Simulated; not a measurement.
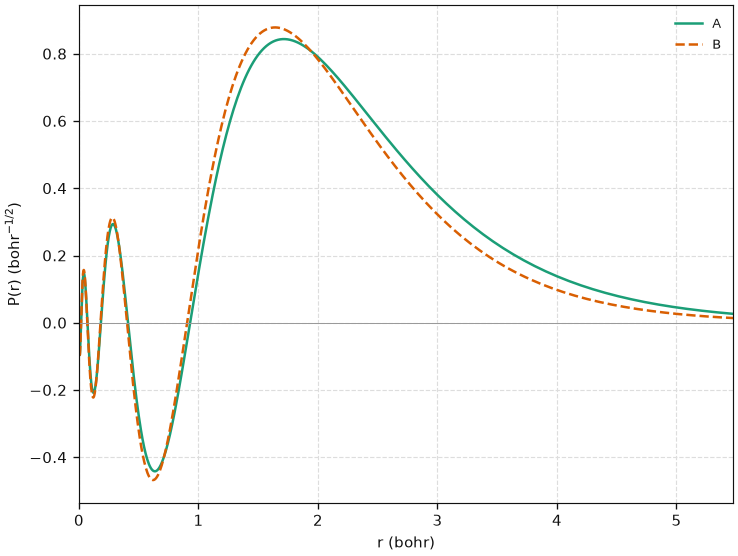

Two nuclei with the same 85 electrons, [Xe] 4f14 5d10 6s2 6p5 (high spin), were computed: At; Rn⁺. Method: scalar-relativistic Kohn-Sham, PBEsol, spin-polarised, spherical densities, finite nucleus; computed with the in-house radial solver.

The plot shows P(r) = r R(r) of the 6s up orbital in both runs (large components where relativistic).

> Which curve belongs to which run?

A is At (⟨r⟩ = 1.96 bohr, eigenvalue −19.6 eV); B is Rn⁺ (⟨r⟩ = 1.84 bohr, eigenvalue −31.1 eV). The larger nuclear charge pulls the orbital in.

Timing: of two timed runs behind this, the shorter needed 0.22 s of wall time and the longer 0.23 s, on one thread (processor not recorded).
